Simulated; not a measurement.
## AlH2Br (SMILES [AlH2][Br]): methods side by side

The species is AlH2Br (4 atoms), meant as a singlet with charge 0. As SMILES, `[AlH2][Br]`. Geometry: relaxed at PBE0-D4/def2-TZVP.

```jsonl
{"atom": "Al", "x (Å)": "-0.1483", "y (Å)": "-0.0647", "z (Å)": "-0.1103"}
{"atom": "Br", "x (Å)": "1.6849", "y (Å)": "0.4966", "z (Å)": "1.0797"}
{"atom": "H", "x (Å)": "-0.5616", "y (Å)": "-1.5848", "z (Å)": "-0.1392"}
{"atom": "H", "x (Å)": "-0.9197", "y (Å)": "1.0927", "z (Å)": "-0.8504"}
```

Quantity: the electronic atomisation energy, in eV. The values are calculated. Electronic energies at fixed atoms, without zero-point motion or spin-orbit coupling.

| level | kind | program | value (eV) | less FCI/STO-3G | CPU time (all runs) |
| --- | --- | --- | --- | --- | --- |
| HF/STO-3G | Hartree–Fock | unnamed code | 12.81 | -0.67 | 0.33 s |
| BLYP/STO-3G | GGA | unnamed code | 15.09 | +1.61 | 3.2 s |
| B3LYP/STO-3G | global hybrid | unnamed code | 15.07 | +1.59 | 2.4 s |
| BHLYP/STO-3G | global hybrid | unnamed code | 14.78 | +1.30 | 2.2 s |
| wB97M-V/STO-3G | range-separated hybrid | unnamed code | 15.33 | +1.85 | 27 s |
| wB97X/STO-3G | range-separated hybrid | unnamed code | 14.95 | +1.47 | 11 s |
| CCSD/STO-3G | coupled cluster or CI | unnamed code | 13.46 | -0.02 | 0.54 s |
| CCSDT(Q)/STO-3G | coupled cluster or CI | unnamed code | 13.48 | 0.00 | 1.5 s |
| FCI/STO-3G | exact in the basis | unnamed code | 13.48 | 0.00 | 5.5 s |

FCI/STO-3G is exact within its basis and frozen core, so for wave-function methods in that basis the difference is their error; functionals converge differently with the basis, so for them it is only a difference. All-electron rows without a relativistic Hamiltonian named are non-relativistic. The values span 12.81 to 15.33 eV. All rows use very small basis sets, so even the best lies far from the true value. In the correlated wave-function rows the outer d shell of Br is correlated, in sets not made for it. CPU times are rough (shared hosts): they show what a rung costs within a factor of a few.

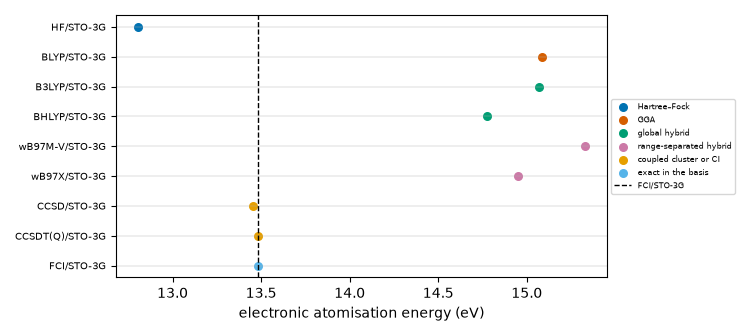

The values of the table, level by level.

Hardware used for the timed run behind this: one thread of Arm Neoverse V1. The machine was shared with other jobs. The program was a development build.
